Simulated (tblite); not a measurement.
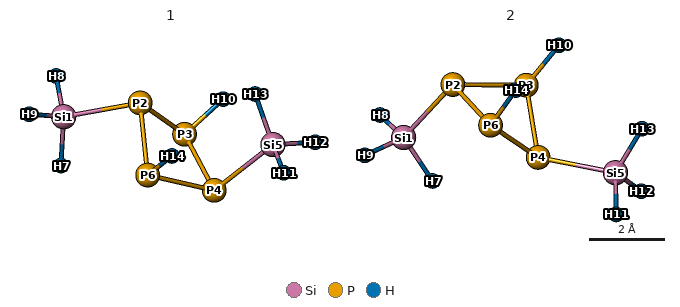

Two geometries of Si2P4H8, drawn at one scale. One is the start of a relaxation, the other its converged end. Style: ball-and-stick. Shown at a tilt.

All numbers below come from GFN2-xTB geometry optimisation, gas phase (tblite 0.8.0). 

> Which geometry has the lower energy?

Structure 1 is the relaxed one. The largest move after the best rigid fit is that of H14, 1.79 Å. Largest moves by element: H 1.79 Å, P 1.45 Å, Si 0.80 Å. Among the contacts that change: P4–Si5 2.190 → 2.266 Å, P3–H10 1.452 → 1.398 Å, P6–H14 1.442 → 1.398 Å, Si1–P2 2.219 → 2.262 Å. Bond angles that change, for instance: P2–P3–H10 112.7° → 95.5°, P4–P6–H14 114.5° → 98.6°, P3–P4–Si5 115.2° → 101.0°. Among other motions, torsion angles change about P4–P6 by about 55°, P2–P6 by about 40°, P2–P3 by about 40°. The energy falls by 115.4 kJ/mol in 104 geometry steps.

Timing: the GFN2-xTB geometry optimisation behind this (14 atoms in its input) needed 1.1 s on one thread of Arm Neoverse V1, with a peak memory of 0.18 GiB. The host was shared, so the time is rough.
